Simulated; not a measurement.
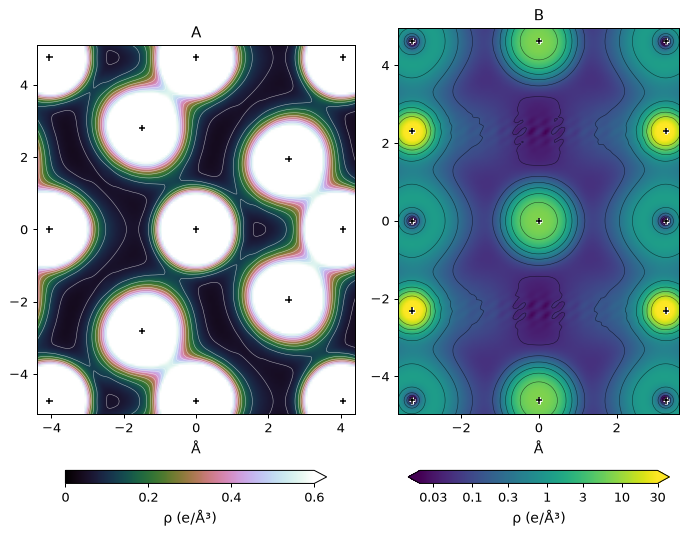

The valence electron density of 2 systems, each on a plane through atoms (crosses mark nuclei in the plane).

Computed with DFT, r2SCAN+rVV10, plane waves, PAW.

System 1: SrPd3Se4, the (110) plane of the conventional cell. Space group I-42m; a cell that goes back to a database of computed crystals (as listed there, or changed since), not necessarily the ambient phase; started from the VAg3O4-121 prototype, which need not be the ambient phase.

```
CELL_PARAMETERS angstrom
6.72572 0.00000 0.00000
0.00000 6.72572 0.00000
0.00000 0.00000 8.11360
ATOMIC_POSITIONS crystal
Sr 0.00000 0.00000 0.00000
Sr 0.50000 0.50000 0.50000
Pd 0.00000 0.50000 0.25000
Pd 0.50000 0.00000 0.75000
Pd 0.00000 0.00000 0.50000
Pd 0.50000 0.50000 0.00000
Pd 0.50000 0.00000 0.25000
Pd 0.00000 0.50000 0.75000
Se 0.79599 0.20401 0.31552
Se 0.29599 0.70401 0.81552
Se 0.20401 0.20401 0.68448
Se 0.70401 0.70401 0.18448
Se 0.29599 0.29599 0.18448
Se 0.79599 0.79599 0.68448
Se 0.20401 0.79599 0.31552
Se 0.70401 0.29599 0.81552
```

System 2: ScGaS3, the (101̄) plane of the calculation cell. Space group Pm-3m; a cell that goes back to a database of computed crystals (as listed there, or changed since), not necessarily the ambient phase; started from the CsInF3-225 prototype, which need not be the ambient phase.

Q: Which map belongs to which system?

A: Panel A is system 1, SrPd3Se4: the plane holds Sr, Pd and Se. Pd–Se (2.45 Å): ρ at the midpoint is about 0.56 e/Å³. Panel B is system 2, ScGaS3: the plane holds Sc, Ga and S. Ga–S (2.31 Å): ρ is about 0.55 e/Å³ halfway.

Wall-clock times: r2SCAN+rVV10 single point (10 atoms), 11 s; r2SCAN+rVV10 relaxation (8 atoms), 2.8 min. They ran on 4 threads of Arm Neoverse V2. Launch command: `dft run input.yaml --threads 4 --pin off --max-ram 4608MiB --backend cpu --events-out ev --progress --plain --runs-dir out`. This isn't a like-for-like benchmark. The hosts were shared with other jobs. The program was a development build.
